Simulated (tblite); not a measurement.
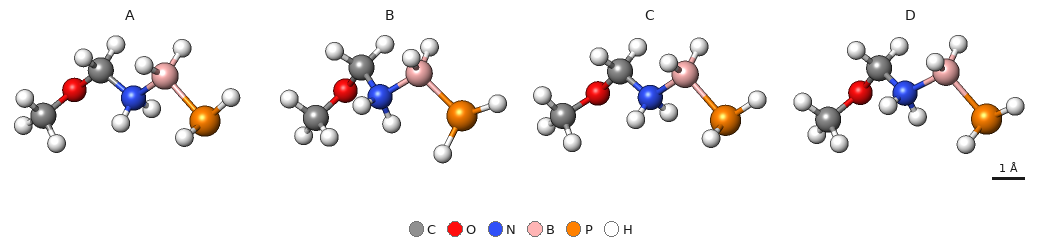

4 geometries from one relaxation of C2H11BNOP, in shuffled order. Style: ball-and-stick. Shown at a tilt.

The calculation used GFN2-xTB geometry optimisation, gas phase (tblite 0.8.0). 

Question: Put them in the order of the run, from the start to the converged end.

Answer: B, D, C, A. They are steps 0, 25, 40, 106, at +1.557 eV, +0.158 eV, +0.052 eV relative to the last. The energy falls by 1.557 eV in 106 geometry steps. The largest move after the best rigid fit is that of an H atom, 1.18 Å. Largest moves by element: H 1.18 Å, N 0.68 Å, C 0.41 Å, P 0.39 Å, O 0.35 Å, B 0.21 Å. Some distances before and after: B–N 1.555 → 1.641 Å, H–P 1.450 → 1.386 Å, H–N 1.076 → 1.019 Å, H–P 1.430 → 1.378 Å. Bond angles that change, for instance: H–P–H 112.9° → 91.9°, B–P–H 114.3° → 96.8°, C–N–B 104.3° → 114.5°. Groups turn about C–N by about 40°, B–N by about 35°.
